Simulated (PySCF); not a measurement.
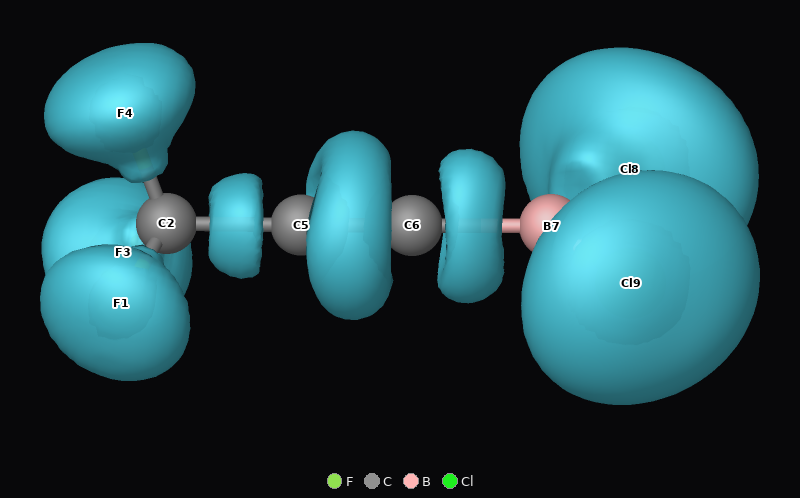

The picture shows: C3BCl2F3 (SMILES FC(F)(F)C#CB(Cl)Cl). Isosurface of the ELF at 0.75 (cyan), seen at an oblique angle. Core shells and regions of very low density are left out.

Geometry: PBE0-D3(BJ)/def2-SVP.

All numbers below come from PySCF 2.14.0, PBE0/pcSseg-1, SCF density, gas phase, non-relativistic.

| atom | x (Å) | y (Å) | z (Å) |
| --- | --- | --- | --- |
| F | -2.1817 | -1.4150 | 0.6681 |
| C | -1.8707 | -0.2863 | 0.0368 |
| F | -2.3598 | -0.3568 | -1.1976 |
| F | -2.4717 | 0.7193 | 0.6657 |
| C | -0.4144 | -0.0754 | 0.0098 |
| C | 0.7857 | 0.1098 | -0.0190 |
| B | 2.2885 | 0.3406 | -0.0523 |
| Cl | 2.9694 | 1.4099 | -1.2465 |
| Cl | 3.3141 | -0.4635 | 1.1027 |

**Where are the electrons localised?**

At this value the surface marks out one region between bonded B–C atoms (shared pairs), two regions between bonded C–C atoms (shared pairs), two regions on Cl in which the atom's valence shell and bonds are merged and three regions on F in which the atom's valence shell and bonds are merged.

Values along some short contacts:
C–C (1.21 Å): the ELF peaks at about 0.90 between the atoms; a short, multiple covalent bond. C–F (1.33 Å): the ELF peaks at about 0.85 between the atoms (a polar covalent bond).

Run time: the PBE0/pcSseg-1 NMR shielding run behind this (9 atoms in its input) took 42 s of wall time on one thread of Arm Neoverse N1, with a peak memory of 0.95 GiB. The host was shared, so the time is rough.
